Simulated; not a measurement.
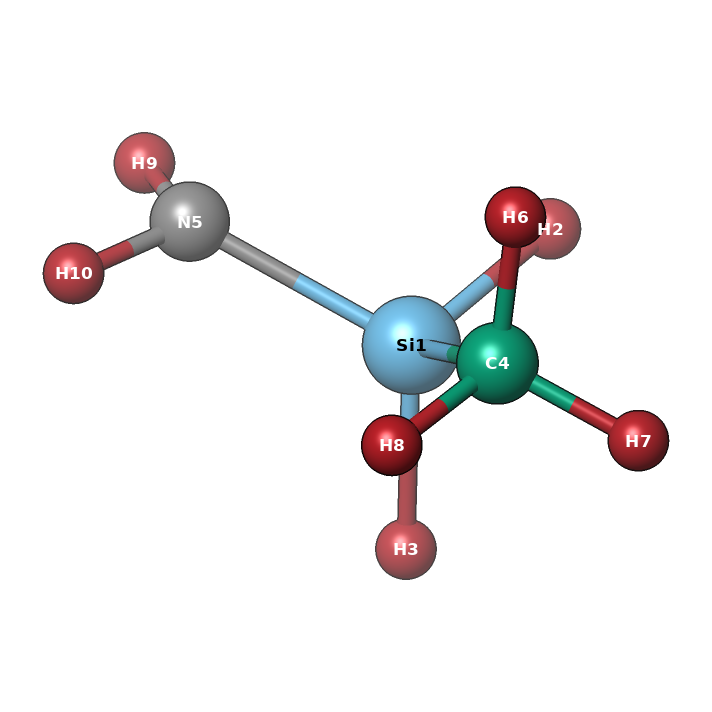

Si1 lies behind C4. The molecule seen a little off the C4–Si1 bond, C4 in front. Atoms fade into the background with distance from the viewer. Computed geometry: PBE0-D4/def2-TZVP optimisation.

Question: What is the torsion angle H6–C4–Si1–N5? The sign is positive where the front bond must turn clockwise to cover the back bond.

Answer: −59°, synclinal (gauche). The bonds about C4–Si1 are staggered.

The PBE0-D4/def2-TZVP relaxation behind this (10 atoms in its input) took 5 s of wall time on 8 threads of Arm Neoverse V1. The host was shared with other jobs. The program was a development build.
